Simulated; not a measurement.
# HgS3: a trial structure relaxed, part 2 of 3

Aim: relax HgS3 from this start, Cu3Pd type (P4/mmm, No. 123), and see where it ends.

DFT r2SCAN, scalar-relativistic, plane waves, PAW. Earlier steps stand in the parts before.

## 3. Rough relaxation on the coarse mesh

The input, input.yaml:

```yaml
crystal:
  lattice:
    - [4.400260441, 0.0, 0.0]
    - [0.0, 4.400260441, 0.0]
    - [0.0, 0.0, 4.3550319053]
  atoms:
    - { symbol: Hg, position: [0.0, 0.0, 0.0] }
    - { symbol: S, position: [0.0, 0.5, 0.5] }
    - { symbol: S, position: [0.5, 0.0, 0.5] }
    - { symbol: S, position: [0.5, 0.5, 0.0] }
basis:
  ecutwfc: 500
kpoints:
  mp_grid: { grid: [4, 4, 4] }
hamiltonian:
  xc: r2scan
scf:
  occupations: { method: gaussian, width: 0.1 }
  lower_state_search: "off"
output:
  forces: true
  stress: true
  eigenvalues: true
relax:
  adjacent_minimum: "off"
  f_tol: 0.04
  max_steps: 70
  cell: { stress_tol: 0.4 }
```

Run with:

```console
$ dft run input.yaml --threads 1 --pin off --max-ram 2560MiB --backend cpu --events-out ev --progress --plain --runs-dir out
```

The program printed:

```text
Warning: RAYON_NUM_THREADS=1 ignored (pool sized by the plan → 1); use --threads N
Engine: dft, aarch64-unknown-linux-gnu
Pseudopotentials: kind: paw
Pseudopotential: Hg, paw, valence charge 20, recommended cutoff 500 eV (meta_gga), Hg.paw
Pseudopotential: S, paw, valence charge 6, recommended cutoff 500 eV (meta_gga), S.paw
Functional definition: r2SCAN
  parameter k0 = 0.174
  parameter k1 = 0.065
  parameter a1 = 4.9479
  exchange = r2scan_x(k0 = k0, k1 = k1, a1 = a1)
  correlation = r2scan_c
Crystal: 4 atoms, lattice volume = 84.323 Å³
Basis set: ecut = 500 eV, 2107 PW (Γ), exchange–correlation on 144×144×128 points (64 copies of the dense FFT grid, shifted against one another)
Bands: 23, of which v1, the nominal top of the filled ones, is band 19 counted from 1 (18 counted from 0)
Symmetry: 16 space group operations
Space group: P4/mmm (ITA 123), of the structure as read, at distance tolerance 4.4e-5 Å
k-points: 18 of 64
Non-local potential: Hg, projectors of the file, l = 0: 3, l = 1: 2, l = 2: 2, l = 3: 1
Non-local potential: S, projectors of the file, l = 0: 2, l = 1: 2, l = 2: 2
PAW form: soft (Blöchl's): semilocal exchange-correlation on the pseudo side does not see the compensation charge
PAW frozen core: Hg, regenerated for the run's functional (the file was generated under x = pbe(κ = 0.804, μ = 0.2195149727645171), c = pbe(β = 0.06672455060314922))
PAW frozen core: S, regenerated for the run's functional (the file was generated under x = pbe(κ = 0.804, μ = 0.2195149727645171), c = pbe(β = 0.06672455060314922))
PAW one-centre angular grid: Hg, 590 points (default); XC on 160 Gauss nodes
PAW one-centre angular grid: S, 302 points (default); XC on 160 Gauss nodes
Initial density: superposition of atomic densities (neutral atoms: chi_scale 0, normalization atom), corrected by the library's trained network
Initial wavefunctions: pseudopotential atomic-orbital guess
Functional: x = r2scan, c = r2scan; τ floored in thin density (d = 2e-4 eV/Å³)
SCF iter   1: F=-16540.845525 eV  HF=-16540.845402 eV  |F-HF|=1.23e-4  |Δ(HF+E_count)|=         —  Δρ=8.45e-3  dr2=3.81e-2  dr2_τ=2.89e-2  ethr=1.77e-3  ⟨swp⟩=5.3  Hψ=1813  notcnv=0
preconditioner: auto → Kerker (q_TF=auto, 2.389 Å⁻¹)  [metal: Δε(μ)=0.025 eV  Ē_g=7.930 eV  σ=0.100 eV  W_gap=0.14  n_scr=18 (ndim 8)  ℏωp=22.1 eV  f_vac=0.000  D(μ)=4.31/eV (n_scr^D=32)]
SCF iter   2: F=-16540.849626 eV  HF=-16540.850806 eV  |F-HF|=1.18e-3  |Δ(HF+E_count)|=   5.40e-3  Δρ=4.84e-3  dr2=1.42e-2  dr2_τ=1.22e-3  ethr=1.00e-4  ⟨swp⟩=1.7  Hψ=734  notcnv=0
SCF iter   3: F=-16540.848099 eV  HF=-16540.851597 eV  |F-HF|=3.50e-3  |Δ(HF+E_count)|=   7.90e-4  Δρ=1.66e-3  dr2=4.99e-3  dr2_τ=3.21e-4  ethr=3.74e-5  ⟨swp⟩=1.9  Hψ=673  notcnv=0
SCF iter   4: F=-16540.850849 eV  HF=-16540.851258 eV  |F-HF|=4.09e-4  |Δ(HF+E_count)|=   3.39e-4  Δρ=7.01e-4  dr2=7.46e-4  dr2_τ=5.72e-5  ethr=1.31e-5  ⟨swp⟩=1.0  Hψ=485  notcnv=0
SCF iter   5: F=-16540.851237 eV  HF=-16540.851246 eV  |F-HF|=9.11e-6  |Δ(HF+E_count)|=   1.19e-5  Δρ=2.05e-4  dr2=5.56e-5  dr2_τ=1.51e-6  ethr=1.96e-6  ⟨swp⟩=1.8  Hψ=583  notcnv=0
SCF iter   6: F=-16540.851272 eV  HF=-16540.851272 eV  |F-HF|=1.27e-7  |Δ(HF+E_count)|=   2.57e-5  Δρ=4.82e-5  dr2=3.57e-6  dr2_τ=5.48e-8  ethr=1.46e-7  ⟨swp⟩=2.4  Hψ=661  notcnv=0
SCF iter   7: F=-16540.851272 eV  HF=-16540.851272 eV  |F-HF|=9.80e-8  |Δ(HF+E_count)|=   7.09e-7  Δρ=1.24e-5  dr2=2.72e-7  dr2_τ=8.27e-9  ethr=9.40e-9  ⟨swp⟩=2.0  Hψ=655  notcnv=0
SCF iter   8: F=-16540.851272 eV  HF=-16540.851272 eV  |F-HF|=4.12e-9  |Δ(HF+E_count)|=   1.31e-8  Δρ=3.88e-6  dr2=1.61e-8  dr2_τ=1.53e-9  ethr=2.63e-10  ⟨swp⟩=5.2  Hψ=1651  notcnv=0
SCF 1 converged in 8 iterations: F = -16540.851272 eV  dr2 = 1.61e-8
relax step   1: F+E_penalty+E_count = -16540.85127238 eV  Δ(F+E_penalty+E_count) = +0.000e0 eV  max|allowed force component| = 3.621e-29 eV/Å  Δτ_max = 0.0000 Å  P = -5.945 GPa  Ω = 84.323 Å³  (8 SCF iters, dr2 threshold 1.00e-7 eV, accepted)
Crystal: 4 atoms, lattice volume = 74.957 Å³
Basis set: ecut = 500 eV, 1895 PW (Γ), exchange–correlation on 144×144×128 points (64 copies of the dense FFT grid, shifted against one another)
Initial density: handed on by an earlier stage of this run
Initial wavefunctions: those handed on with the density
iter 1 solved again at ethr=1.03e-4 eV; its pass at ethr=3.10e-3 eV (dr2=3.93e-2 eV) is discarded
SCF iter   1: F=-16540.970974 eV  HF=-16540.445189 eV  |F-HF|=5.26e-1  |Δ(HF+E_count)|=         —  Δρ=5.18e-3  dr2=3.90e-2  dr2_τ=4.63e-1  ethr=1.03e-4  ⟨swp⟩=1.0  Hψ=2303  notcnv=0
preconditioner: auto → Kerker (q_TF=auto, 2.436 Å⁻¹)  [metal: Δε(μ)=0.029 eV  Ē_g=8.476 eV  σ=0.100 eV  W_gap=0.16  n_scr=18 (ndim 8)  ℏωp=23.5 eV  f_vac=0.000  D(μ)=3.95/eV (n_scr^D=32)]
SCF iter   2: F=-16541.033918 eV  HF=-16541.036394 eV  |F-HF|=2.48e-3  |Δ(HF+E_count)|=   5.91e-1  Δρ=3.46e-3  dr2=8.80e-3  dr2_τ=2.16e-3  ethr=1.03e-4  ⟨swp⟩=2.0  Hψ=880  notcnv=0
SCF iter   3: F=-16541.035790 eV  HF=-16541.036447 eV  |F-HF|=6.57e-4  |Δ(HF+E_count)|=   5.25e-5  Δρ=2.13e-3  dr2=3.23e-3  dr2_τ=1.90e-4  ethr=2.31e-5  ⟨swp⟩=1.0  Hψ=566  notcnv=0
SCF iter   4: F=-16541.035525 eV  HF=-16541.036480 eV  |F-HF|=9.54e-4  |Δ(HF+E_count)|=   3.27e-5  Δρ=1.06e-3  dr2=1.52e-3  dr2_τ=9.97e-5  ethr=8.50e-6  ⟨swp⟩=2.3  Hψ=676  notcnv=0
SCF iter   5: F=-16541.036358 eV  HF=-16541.036356 eV  |F-HF|=2.22e-6  |Δ(HF+E_count)|=   1.24e-4  Δρ=2.59e-4  dr2=5.00e-5  dr2_τ=1.74e-6  ethr=3.99e-6  ⟨swp⟩=1.7  Hψ=599  notcnv=0
SCF iter   6: F=-16541.036367 eV  HF=-16541.036369 eV  |F-HF|=1.23e-6  |Δ(HF+E_count)|=   1.26e-5  Δρ=5.02e-5  dr2=3.52e-6  dr2_τ=4.93e-7  ethr=1.32e-7  ⟨swp⟩=2.3  Hψ=685  notcnv=0
SCF iter   7: F=-16541.036369 eV  HF=-16541.036369 eV  |F-HF|=4.18e-8  |Δ(HF+E_count)|=   2.22e-7  Δρ=1.59e-5  dr2=2.67e-7  dr2_τ=9.59e-9  ethr=1.05e-9  ⟨swp⟩=4.1  Hψ=1764  notcnv=0
SCF 2 converged in 7 iterations: F = -16541.036369 eV  dr2 = 2.67e-7
relax step   2: F+E_penalty+E_count = -16541.03636878 eV  Δ(F+E_penalty+E_count) = -1.851e-1 eV  max|allowed force component| = 7.642e-31 eV/Å  Δτ_max = 0.0000 Å  P = +0.875 GPa  Ω = 74.957 Å³  energy of the carried Pulay correction = +1.902e-3 eV  (7 SCF iters, dr2 threshold 4.00e-7 eV, accepted)
Crystal: 4 atoms, lattice volume = 74.944 Å³
iter 1 solved again at ethr=1.65e-4 eV; its pass at ethr=3.10e-3 eV (dr2=6.27e-2 eV) is discarded
SCF iter   1: F=-16541.064128 eV  HF=-16541.075591 eV  |F-HF|=1.15e-2  |Δ(HF+E_count)|=         —  Δρ=6.66e-3  dr2=6.24e-2  dr2_τ=4.43e-2  ethr=1.65e-4  ⟨swp⟩=1.0  Hψ=2316  notcnv=0
preconditioner: auto → Kerker (q_TF=auto, 2.436 Å⁻¹)  [metal: Δε(μ)=0.099 eV  Ē_g=8.454 eV  σ=0.100 eV  W_gap=0.43  n_scr=18 (ndim 8)  ℏωp=23.5 eV  f_vac=0.000  D(μ)=1.77/eV (n_scr^D=10)]
SCF iter   2: F=-16541.106269 eV  HF=-16541.107187 eV  |F-HF|=9.18e-4  |Δ(HF+E_count)|=   3.16e-2  Δρ=1.90e-3  dr2=2.78e-3  dr2_τ=8.24e-4  ethr=1.64e-4  ⟨swp⟩=2.7  Hψ=738  notcnv=0
SCF iter   3: F=-16541.106925 eV  HF=-16541.107254 eV  |F-HF|=3.29e-4  |Δ(HF+E_count)|=   6.63e-5  Δρ=9.13e-4  dr2=8.43e-4  dr2_τ=1.36e-5  ethr=7.33e-6  ⟨swp⟩=1.2  Hψ=503  notcnv=0
SCF iter   4: F=-16541.107206 eV  HF=-16541.107210 eV  |F-HF|=3.31e-6  |Δ(HF+E_count)|=   4.38e-5  Δρ=2.09e-4  dr2=4.26e-5  dr2_τ=9.63e-7  ethr=2.22e-6  ⟨swp⟩=2.2  Hψ=700  notcnv=0
SCF iter   5: F=-16541.107197 eV  HF=-16541.107197 eV  |F-HF|=2.79e-7  |Δ(HF+E_count)|=   1.28e-5  Δρ=5.06e-5  dr2=2.36e-6  dr2_τ=9.40e-8  ethr=1.12e-7  ⟨swp⟩=2.4  Hψ=654  notcnv=0
SCF iter   6: F=-16541.107198 eV  HF=-16541.107198 eV  |F-HF|=1.76e-8  |Δ(HF+E_count)|=   7.80e-7  Δρ=1.20e-5  dr2=1.29e-7  dr2_τ=9.11e-9  ethr=1.05e-9  ⟨swp⟩=5.8  Hψ=1763  notcnv=0
SCF 3 converged in 6 iterations: F = -16541.107198 eV  dr2 = 1.29e-7
relax step   3: F+E_penalty+E_count = -16541.10719775 eV  Δ(F+E_penalty+E_count) = -7.083e-2 eV  max|allowed force component| = 8.012e-31 eV/Å  Δτ_max = 0.0000 Å  P = +0.731 GPa  Ω = 74.944 Å³  energy of the carried Pulay correction = +1.906e-3 eV  (6 SCF iters, dr2 threshold 4.00e-7 eV, accepted)
[... from here on, the SCF cycles and remarks between the steps are left out ...]
relax step   4: F+E_penalty+E_count = -16541.26467436 eV  Δ(F+E_penalty+E_count) = -1.575e-1 eV  max|allowed force component| = 1.381e-30 eV/Å  Δτ_max = 0.0000 Å  P = +1.539 GPa  Ω = 73.793 Å³  energy of the carried Pulay correction = +2.157e-3 eV  (6 SCF iters, dr2 threshold 4.00e-7 eV, accepted)
relax step   5: F+E_penalty+E_count = -16541.45970407 eV  Δ(F+E_penalty+E_count) = -1.950e-1 eV  max|allowed force component| = 6.114e-30 eV/Å  Δτ_max = 0.0000 Å  P = +0.393 GPa  Ω = 74.121 Å³  energy of the carried Pulay correction = +2.087e-3 eV  (7 SCF iters, dr2 threshold 4.00e-7 eV, accepted)
relax step   6: F+E_penalty+E_count = -16541.70013472 eV  Δ(F+E_penalty+E_count) = -2.404e-1 eV  max|allowed force component| = 3.057e-30 eV/Å  Δτ_max = 0.0000 Å  P = +0.858 GPa  Ω = 73.031 Å³  energy of the carried Pulay correction = +2.327e-3 eV  (7 SCF iters, dr2 threshold 4.00e-7 eV, accepted)
relax step   7: F+E_penalty+E_count = -16541.73507231 eV  Δ(F+E_penalty+E_count) = -3.494e-2 eV  max|allowed force component| = 1.726e-30 eV/Å  Δτ_max = 0.0000 Å  P = +1.588 GPa  Ω = 72.221 Å³  energy of the carried Pulay correction = +2.508e-3 eV  (7 SCF iters, dr2 threshold 4.00e-7 eV, accepted)
relax step   8: F+E_penalty+E_count = -16541.74720625 eV  Δ(F+E_penalty+E_count) = -1.213e-2 eV  max|allowed force component| = 3.648e-30 eV/Å  Δτ_max = 0.0000 Å  P = -0.057 GPa  Ω = 73.739 Å³  energy of the carried Pulay correction = +2.174e-3 eV  (6 SCF iters, dr2 threshold 4.00e-7 eV, accepted)
relax step   9: F+E_penalty+E_count = -16541.74843171 eV  Δ(F+E_penalty+E_count) = -1.225e-3 eV  max|allowed force component| = 2.884e-30 eV/Å  Δτ_max = 0.0000 Å  P = -1.520 GPa  Ω = 75.232 Å³  energy of the carried Pulay correction = +1.850e-3 eV  (6 SCF iters, dr2 threshold 4.00e-7 eV, accepted)
relax step  10: F+E_penalty+E_count = -16541.75815579 eV  Δ(F+E_penalty+E_count) = -9.724e-3 eV  max|allowed force component| = 7.889e-30 eV/Å  Δτ_max = 0.0000 Å  P = -0.103 GPa  Ω = 73.798 Å³  energy of the carried Pulay correction = +2.160e-3 eV  (6 SCF iters, dr2 threshold 4.00e-7 eV, accepted)
relax step  11: F+E_penalty+E_count = -16541.75894570 eV  Δ(F+E_penalty+E_count) = -7.899e-4 eV  max|allowed force component| = 4.240e-30 eV/Å  Δτ_max = 0.0000 Å  P = +0.031 GPa  Ω = 73.677 Å³  energy of the carried Pulay correction = +2.187e-3 eV  (5 SCF iters, dr2 threshold 4.00e-7 eV, accepted)
Basis set: ecut = 500 eV, 1885 PW (Γ), exchange–correlation on 144×144×100 points (64 copies of the dense FFT grid, shifted against one another)
Initial wavefunctions: pseudopotential atomic-orbital guess (no wavefunctions were taken with the density)
iter 1 solved again at ethr=3.80e-8 eV; its pass at ethr=3.10e-3 eV (dr2=1.44e-5 eV) is discarded
SCF iter   1: F=-16541.759168 eV  HF=-16541.757964 eV  |F-HF|=1.20e-3  |Δ(HF+E_count)|=         —  Δρ=6.06e-4  dr2=9.20e-6  dr2_τ=6.81e-5  ethr=3.80e-8  ⟨swp⟩=3.3  Hψ=3113  notcnv=0
preconditioner: auto → Resta (q_TF=auto, 2.443 Å⁻¹)  ε∞=8.5  [insulator: Δε(μ)=0.135 eV  Ē_g=8.626 eV  σ=0.100 eV  W_gap=0.59  n_scr=18 (ndim 8)  ℏωp=23.7 eV  f_vac=0.000  D(μ)=2.51/eV (n_scr^D=18)  ε∞_Penn≈8.5]
SCF iter   2: F=-16541.759179 eV  HF=-16541.758859 eV  |F-HF|=3.20e-4  |Δ(HF+E_count)|=   8.95e-4  Δρ=3.07e-4  dr2=2.35e-6  dr2_τ=4.40e-5  ethr=2.42e-8  ⟨swp⟩=2.0  Hψ=756  notcnv=0
SCF iter   3: F=-16541.759179 eV  HF=-16541.759179 eV  |F-HF|=6.29e-7  |Δ(HF+E_count)|=   3.20e-4  Δρ=1.74e-5  dr2=8.93e-8  dr2_τ=7.79e-8  ethr=6.18e-9  ⟨swp⟩=2.0  Hψ=692  notcnv=0
SCF iter   4: F=-16541.759179 eV  HF=-16541.759179 eV  |F-HF|=1.47e-8  |Δ(HF+E_count)|=   6.62e-7  Δρ=6.38e-6  dr2=2.25e-8  dr2_τ=2.86e-9  ethr=2.35e-10  ⟨swp⟩=2.0  Hψ=678  notcnv=0
SCF iter   5: F=-16541.759179 eV  HF=-16541.759179 eV  |F-HF|=3.76e-9  |Δ(HF+E_count)|=   2.18e-8  Δρ=2.47e-6  dr2=7.91e-9  dr2_τ=6.78e-10  ethr=5.91e-11  ⟨swp⟩=2.1  Hψ=654  notcnv=0
SCF iter   6: F=-16541.759179 eV  HF=-16541.759179 eV  |F-HF|=6.91e-11  |Δ(HF+E_count)|=  8.48e-10  Δρ=8.45e-7  dr2=6.24e-10  dr2_τ=5.77e-11  ethr=6.74e-12  ⟨swp⟩=2.6  Hψ=1482  notcnv=0
SCF 12 converged in 6 iterations: F = -16541.759179 eV  dr2 = 6.24e-10
relax step  12: F+E_penalty+E_count = -16541.75917949 eV  Δ(F+E_penalty+E_count) = -2.338e-4 eV  max|allowed force component| = 5.916e-30 eV/Å  Δτ_max = 0.0000 Å  P = +0.034 GPa  Ω = 73.677 Å³  stress off target by 1.77e-1 GPa  SCF on the basis re-selected at this cell (its energy is not comparable with the rows above)  (6 SCF iters)
basis re-selected at this cell: Δ(F+E_penalty+E_count) = -2.338e-4 eV, ΔP = +0.003 GPa vs the last step (what re-selecting the basis moved, of the pressure what is left beyond the Pulay correction that the steps carried, after the strain that the cell walked since its last selection, with what the two solves' SCF thresholds leave and, on support functions, any second-order correction that the steps lacked; it is no measure of the basis error at this ecutwfc). The dense FFT grid was sized anew with the basis: this SCF ran on 36×36×25 points, the steps before it on 36×36×32, so part of this shift can come from that change (see relax.cell in the input reference). This SCF's stress stands 1.77e-1 GPa from its target on what of the cell is left free (relax.cell.stress_tol is 4.00e-1 GPa) and its largest allowed force component is 5.92e-30 eV/Å (relax.f_tol is 4.00e-2 eV/Å): within both
SCF converged after 6 iterations
Free energy (F): -16541.759179 eV
Harris-Foulkes:  -16541.759179 eV  (|F-HF|=6.91e-11)
Internal energy: -16541.746631 eV  (E = F + TS)
E sigma→0 (E₀):  -16541.752905 eV
Entropy (-TS):   -0.012549 eV (-3.137 meV/atom)
Fermi energy:    10.069515 eV
--- Per-component energies (eV) ---
  E_band       = -428.630558
  E_kinetic    = 914.440872
  E_local      = -3445.439822  (includes V_loc(G=0)·N_el)
  E_nonlocal   = 163.304498
  E_hartree    = 1473.402313
  E_xc         = -477.610318
  E_vxc        = -565.004547  (∫ρ·V_xc dr)
  E_paw        = -11799.919813  (= ΣΔE_a)
  E_vpaw       = -475.496316  (= ΣTr[D̂ρ^β])
  E_aug_tail   = 0.000394  (compensation charges beyond the density's cutoff)
  E_vtau       = 32.759559  (kinetic-family band-sum trace: ∫τ·v_τ [+ j·A + Jᵃ·Aᵃ] dr)
  E_ewald      = -3369.446527
  E_core_change = -0.478228  (= ΣΔE_core)
  E_smearing   = -0.012549  (= −TS)
  E_closure    = 0.000000  (closes the sum)
  Σ components = -16541.759179   (vs F -16541.759179, Δ=0.00e0)
--- Forces (eV/Å), atoms counted from 1 ---
  atom   1  Hg     0.00000000     0.00000000     0.00000000
  atom   2  S     -0.00000000    -0.00000000     0.00000000
  atom   3  S      0.00000000     0.00000000     0.00000000
  atom   4  S      0.00000000    -0.00000000     0.00000000
  max |Σ_I F_I| component: 1.42e-29 eV/Å
--- Stress (GPa, compression-positive) ---
        0.140233       0.000000       0.000000
        0.000000       0.140233       0.000000
        0.000000       0.000000      -0.177294
  P = ⅓ Tr σ = 0.0344 GPa (0.344 kbar)
--- Band table (eV; the first three rows and the last of 18) ---
  k-point 0: bands = ["-106.7278", "-54.6132", "-54.6025", "-54.6025", "-5.7333", "-2.7666", "-1.3746", "2.7635", "3.3011", "3.5090", "3.5090", "3.8588", "4.0338", "4.0338", "7.4171", "7.7447", "7.7447", "8.2452", "9.9326", "11.3859", "12.1555", "12.1555", "16.3190"]
  k-point 1: bands = ["-106.7277", "-54.6201", "-54.6020", "-54.6020", "-5.0614", "-2.3389", "-1.7027", "2.7814", "2.7814", "3.2156", "3.3536", "3.3815", "5.1266", "5.1266", "5.3652", "8.5948", "8.6524", "8.6524", "8.8461", "10.4082", "10.4082", "10.7425", "17.0634"]
  k-point 2: bands = ["-106.7275", "-54.6270", "-54.6015", "-54.6015", "-3.4109", "-3.2075", "-1.7817", "2.3820", "2.3820", "2.6738", "3.4069", "3.4915", "5.5367", "6.8912", "7.1335", "7.1335", "7.5102", "7.5102", "7.7689", "9.9617", "9.9617", "13.3090", "13.3674"]
  k-point 17: bands = ["-106.7275", "-54.6270", "-54.6015", "-54.6015", "-2.9078", "-2.7165", "-2.7165", "3.3402", "3.4850", "3.4944", "3.6436", "3.6436", "3.7400", "4.1325", "4.1325", "5.1753", "7.9939", "9.6714", "9.9469", "10.8666", "10.8666", "11.7849", "18.1697"]
--- Relaxed structure (11 steps of the walk, 11 accepted, 1 SCFs on fresh bases) ---
  F+E_penalty+E_count = -16541.75917949 eV   max|allowed force component| = 5.916e-30 eV/Å   (the final SCF, on the basis selected at the relaxed cell)
  cell:  # Å, volume = 73.6768 Å³
    - [4.7254997114512465, 3.8893054755269566e-33, -2.6089082035835206e-33]
    - [2.415717686662706e-35, 4.7254997114512465, 2.488189217262587e-33]
    - [-5.977174123732781e-33, 2.462614104982246e-33, 3.2994013712716637]
  atoms:
    - { symbol: Hg, position: [1.5234266452863798e-33, 1.4612667102805955e-35, 3.6270010605321587e-37] }
    - { symbol: S, position: [-1.6125104862145827e-33, 0.5000000000000001, 0.5] }
    - { symbol: S, position: [0.5000000000000001, -1.4195925591281617e-35, 0.5] }
    - { symbol: S, position: [0.5000000000000001, 0.5000000000000001, -4.386140817422277e-39] }
```

Run time: 71 s. Hardware: 1 thread of Arm Neoverse V2, shared host; peak memory 0.54 GiB.

Step by step:

```
step  energy from step 1 (eV/cell)  largest force component (eV/Å)  pressure (GPa)  volume (Å³)
   1                        0.0000                          0.0000           -5.95        84.32
   2                       -0.1851                          0.0000            0.87        74.96
   3                       -0.2559                          0.0000            0.73        74.94
   4                       -0.4134                          0.0000            1.54        73.79
   5                       -0.6084                          0.0000            0.39        74.12
   6                       -0.8489                          0.0000            0.86        73.03
   7                       -0.8838                          0.0000            1.59        72.22
   8                       -0.8959                          0.0000           -0.06        73.74
   9                       -0.8972                          0.0000           -1.52        75.23
  10                       -0.9069                          0.0000           -0.10        73.80
  11                       -0.9077                          0.0000            0.03        73.68
  12                       -0.9079                          0.0000            0.03        73.68
```

Step 1 is the start. Step 12 repeats the geometry before it on a plane-wave basis chosen anew for that cell, so its energy need not be comparable with the rows above.

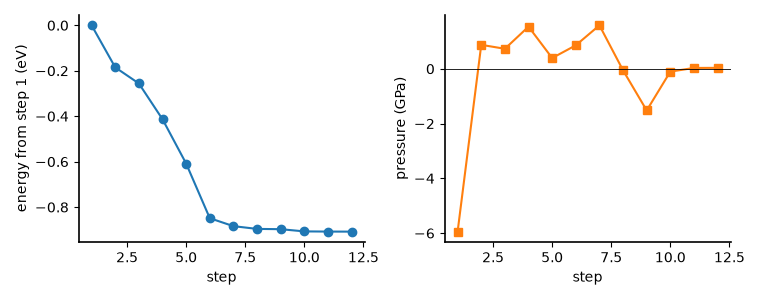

Energy and pressure along the relaxation.

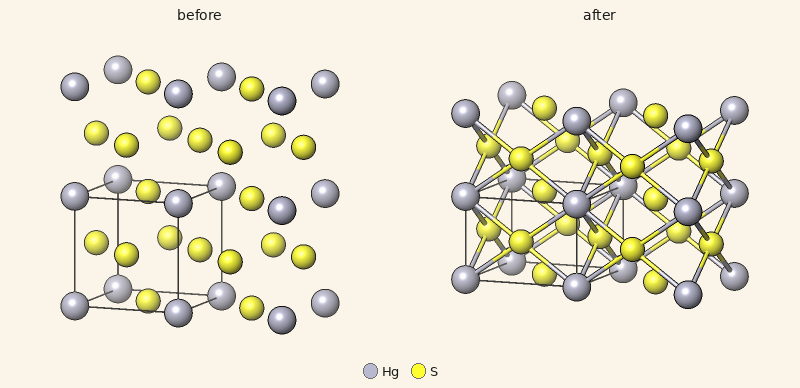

Before and after, at one scale.

|  | before | after | change |
| --- | --- | --- | --- |
| a (Å) | 4.400 | 4.725 | +7.4 % |
| b (Å) | 4.400 | 4.725 | +7.4 % |
| c (Å) | 4.355 | 3.299 | -24.2 % |
| volume (Å³/atom) | 21.08 | 18.42 | -12.6 % |
| shortest distance (Å) | 3.096 | 2.882 | -6.9 % |
| space group (0.01 Å) | P4/mmm | P4/mmm | same |

The run keeps the 16 symmetry operations of the start, so it could not have lowered the symmetry.

## 4. A loose first relaxation

input.yaml: that of step 3 with these lines changed.

```diff
@@ -2,5 +2,5 @@
   lattice:
-    - [4.400260441, 0.0, 0.0]
-    - [0.0, 4.400260441, 0.0]
-    - [0.0, 0.0, 4.3550319053]
+    - [4.7254997115, 0.0, 0.0]
+    - [0.0, 4.7254997115, 0.0]
+    - [0.0, 0.0, 3.2994013713]
   atoms:
@@ -13,3 +13,3 @@
 kpoints:
-  mp_grid: { grid: [4, 4, 4] }
+  mp_grid: { grid: [4, 4, 6] }
 hamiltonian:
```

Run with:

```console
$ dft run input.yaml --threads 1 --pin off --max-ram 2560MiB --backend cpu --events-out ev --progress --plain --runs-dir out
```

The program printed (excerpt; [...] marks lines left out):

```text
Warning: RAYON_NUM_THREADS=1 ignored (pool sized by the plan → 1); use --threads N
[...]
[... 4 set-up lines as earlier in the session ...]
[...]
Crystal: 4 atoms, lattice volume = 73.677 Å³
[...]
  F+E_penalty+E_count = -16541.76834024 eV   max|allowed force component| = 2.416e-30 eV/Å   (the final SCF, on the basis selected at the relaxed cell)
  cell:  # Å, volume = 73.2678 Å³
    - [4.687600727767397, 0.0, 0.0]
    - [0.0, 4.687600727767396, 0.0]
    - [0.0, 0.0, 3.3343541392018747]
  atoms:
    - { symbol: Hg, position: [-3.7313334755738055e-39, 1.2437778251912688e-39, 0.0] }
    - { symbol: S, position: [-3.7313334755738055e-39, 0.5, 0.5] }
    - { symbol: S, position: [0.5, 1.2437778251912688e-39, 0.5] }
    - { symbol: S, position: [0.5, 0.5, 0.0] }
```

It took 27 s on 1 thread of Arm Neoverse V2, shared host; peak memory 0.49 GiB.

The steps of the relaxation:

```csv
step,E - E(step 1) (eV/cell),largest force component (eV/Å),pressure (GPa),volume (Å³)
1,0.0000,0.0000,-0.54,73.68
2,0.0029,0.0000,0.64,72.72
3,-0.0092,0.0000,-0.08,73.27
4,-0.0091,0.0000,-0.08,73.27
```

Step 1 is the start. Step 4 repeats the geometry before it on a plane-wave basis chosen anew for that cell, so its energy need not be comparable with the rows above. Step 2 was tried and not accepted.

|  | before | after | change |
| --- | --- | --- | --- |
| a (Å) | 4.725 | 4.688 | -0.8 % |
| b (Å) | 4.725 | 4.688 | -0.8 % |
| c (Å) | 3.299 | 3.334 | +1.1 % |
| volume (Å³/atom) | 18.42 | 18.32 | -0.6 % |
| shortest distance (Å) | 2.882 | 2.876 | -0.2 % |
| space group (0.01 Å) | P4/mmm | P4/mmm | same |

Forces and stress were held to the start's 16 operations: a distortion of lower symmetry was not tested.

(Continued in part 3 of 3.)
